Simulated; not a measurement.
AlCl₂H₅O₂Si

Input

```
crystal:
  periodic: [false, false, false]
  atoms:
    - { symbol: Al, position_ang: [0.090344, 0.613465, -0.392259] }
    - { symbol: O, position_ang: [-0.049918, 0.091568, 2.52284] }
    - { symbol: Si, position_ang: [-1.433552, -0.552038, 3.267473] }
    - { symbol: H, position_ang: [-2.242258, -1.341083, 2.281341] }
    - { symbol: H, position_ang: [-0.976985, -1.457577, 4.367278] }
    - { symbol: H, position_ang: [-2.290904, 0.540094, 3.845163] }
    - { symbol: Cl, position_ang: [1.836838, -0.312424, -1.114341] }
    - { symbol: Cl, position_ang: [-1.792256, -0.113911, -0.965683] }
    - { symbol: O, position_ang: [0.158038, 2.160607, 0.445103] }
    - { symbol: H, position_ang: [1.054911, 2.542199, 0.514103] }
    - { symbol: H, position_ang: [-0.113256, 1.0658, 2.341383] }
basis:
  gaussian: { orbitals: "6-31G*" }
hamiltonian:
  xc: pbe
  dispersion: d4
relax:
  f_tol: 0.03
  max_steps: 50
output:
  orbitals: {}
```

Command:

```sh
dft run input.yaml --threads 4 --pin off --max-ram 5120MiB --backend cpu --events-out ev --progress --plain --runs-dir out
```

The fields are those of the run's last geometry, not of the input's.

The calculation used an electronic-structure code, RKS PBE-D4/6-31G*.

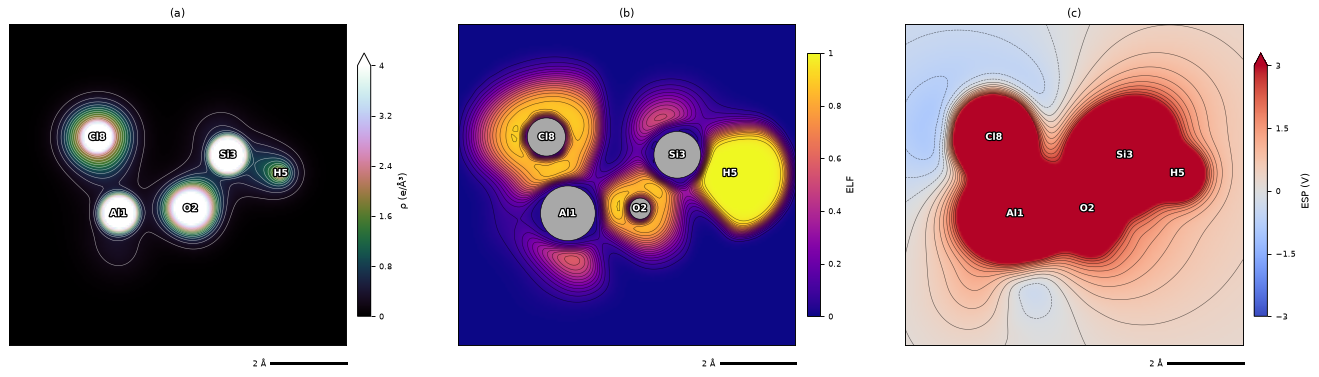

Figure 1. (a) total electron density; (b) electron localisation function; (c) molecular electrostatic potential on the plane of atoms O2, Si3 and H5. Grey discs cover the atomic cores in the ELF map.

**Read the bonding off the picture.**

Atoms in the plane: Al, O, Si, H and Cl. Si–O (1.75 Å): ρ at the midpoint is about 0.89 e/Å³; the ELF peaks at about 0.90 between the atoms (a polar covalent bond). Al–Cl (2.14 Å): the density is about 0.68 e/Å³ at the midpoint; the ELF peaks at about 0.90 in the valence shell of Cl, 0.9 Å from its nucleus, and is about 0.85 at the midpoint. Al–O (1.95 Å): the density is about 0.47 e/Å³ at the midpoint; the ELF peaks at about 0.90 in the valence shell of O, 0.6 Å from its nucleus, and is about 0.50 at the midpoint. Si–H (1.50 Å): the density is about 0.8 e/Å³ at the midpoint; the ELF climbs to about 1 towards the hydrogen, as it does in any bond to H. The ELF also peaks beside Cl8, away from the bonds: lone-pair regions. In this plane, outside the dense part of the molecule, the potential is most negative (−0.9 V) near Cl8.

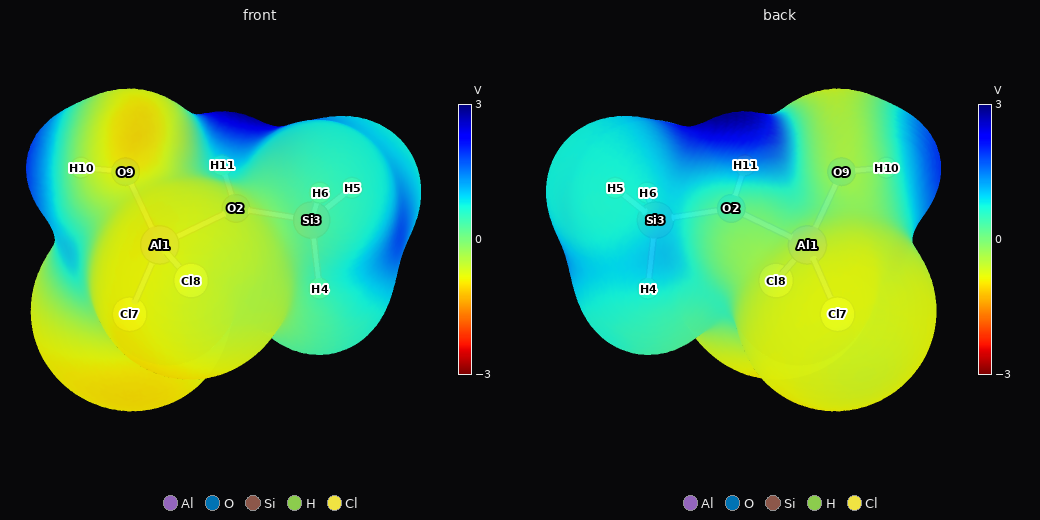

Figure 2. The electrostatic potential painted on the density surface at 0.001 e/bohr³, seen from the front and from behind; red is negative and blue positive.

**Which sites attract a positive test charge, and which a negative one?**

A positive charge is drawn to the negative regions and a negative charge to the positive ones. The most negative region (about −1.0 V, or −23 kcal/mol for a unit charge) lies over Cl7, Cl8 and O9, the most positive (about +2.8 V, or +65 kcal/mol for a unit charge) over H11.

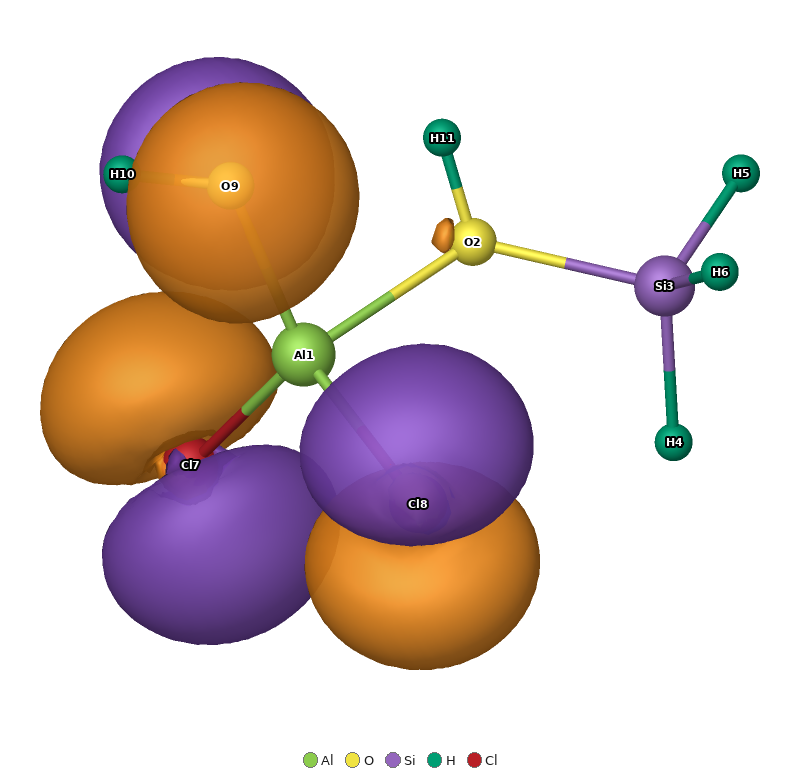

Figure 3. The HOMO at ±0.08 Å⁻³ᐟ² (orange and purple are the two phases), seen at a tilt.

**Where does this orbital lie, and at what energy?**

Its weight (Hirshfeld) is mainly on O9 (about 40 %), Cl7 (about 30 %) and Cl8 (about 25 %); largely a combination of lone pairs on O9, Cl7 and Cl8. Its energy is −6.73 eV.

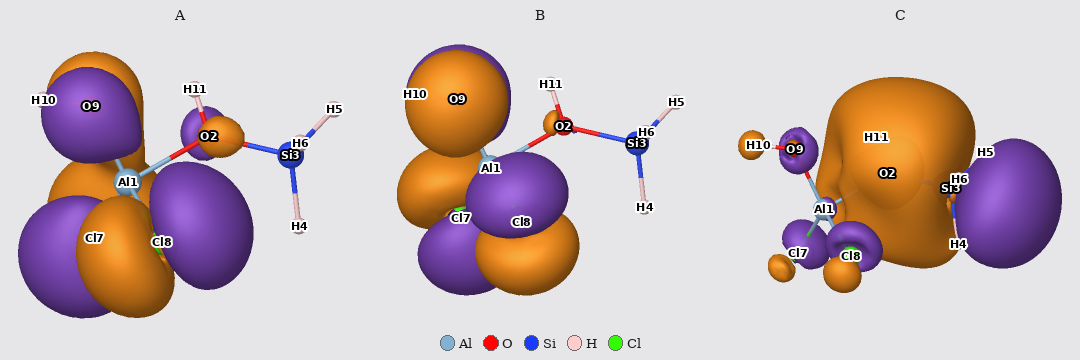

Figure 4. Three frontier orbitals at ±0.06 Å⁻³ᐟ² (orange and purple are the two phases), in no order.

**Order the three orbitals by energy and name them.**

A is the HOMO−1 (−7.14 eV). It lies mainly on Cl7 (about 40 %), Cl8 (about 35 %) and O9 (about 15 %); largely a combination of lone pairs on Cl7, Cl8 and O9. B is the HOMO (−6.73 eV). It lies mainly on O9 (about 40 %), Cl7 (about 30 %) and Cl8 (about 25 %); largely a combination of lone pairs on O9, Cl7 and Cl8. C is the LUMO (−1.86 eV). It lies mainly on Si3 (about 50 %), O2 (about 15 %), H11 (about 10 %) and Al1 (about 5 %).

**What is the HOMO–LUMO gap?**

4.87 eV between the orbital energies.

Cost: the PBE-D4/6-31G* relaxation behind this (11 atoms in its input) took 33 s on 4 threads of Arm Neoverse V2, with a peak memory of 0.18 GiB. The host was shared, so the time is rough. The program was a development build.
